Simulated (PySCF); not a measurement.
```xyz
21
charge 0, multiplicity 1
C     3.4057   -0.4892    0.2729
C     2.8396    0.8623   -0.1203
O     1.4548    0.9274   -0.0070
Al    0.1451    0.4802    0.9831
C    -1.6485    0.8619    0.2979
C    -1.8408    0.5348   -1.2079
C    -2.4382   -0.8206   -0.7870
C    -2.6991   -0.2362    0.6132
H     3.1783   -0.7241    1.3249
H     4.4997   -0.5100    0.1492
H     2.9769   -1.2861   -0.3557
H     3.1182    1.0857   -1.1669
H     3.3096    1.6521    0.4972
H     0.4150   -0.2317    2.3822
H    -1.9337    1.8874    0.5969
H    -0.9571    0.5297   -1.8657
H    -2.6054    1.1804   -1.6710
H    -1.6672   -1.6102   -0.7578
H    -3.2973   -1.2091   -1.3550
H    -3.7169    0.1807    0.6895
H    -2.5420   -0.8958    1.4836
```

Describe the molecule in this file.

It has 21 atoms: 6 carbon, 13 hydrogen, 1 aluminium and 1 oxygen (C6H13AlO). As SMILES it reads `CC[O][AlH][CH]1CCC1`. This geometry has C1 symmetry. Coordination, clear cases only: 2 C tetrahedral; 1 O bent; 1 Al trigonal planar.

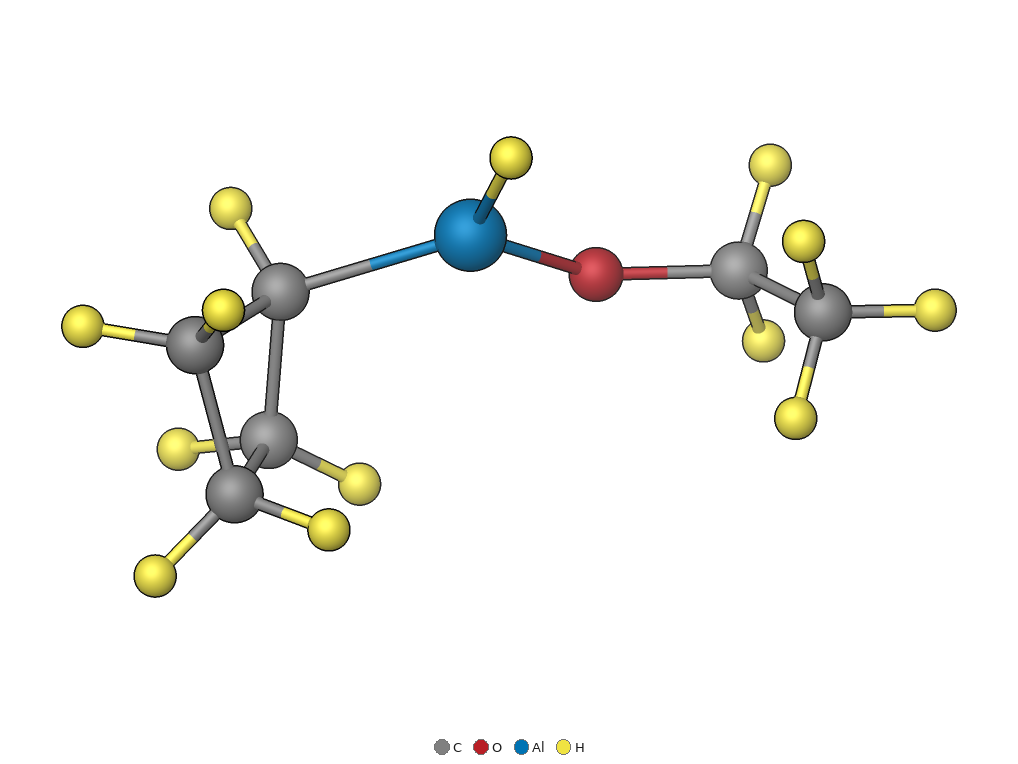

Source: calculation with PySCF.

The wB97X-D/pcSseg-1 NMR shielding run behind this (21 atoms in its input) needed 44 s on one thread (processor not recorded).
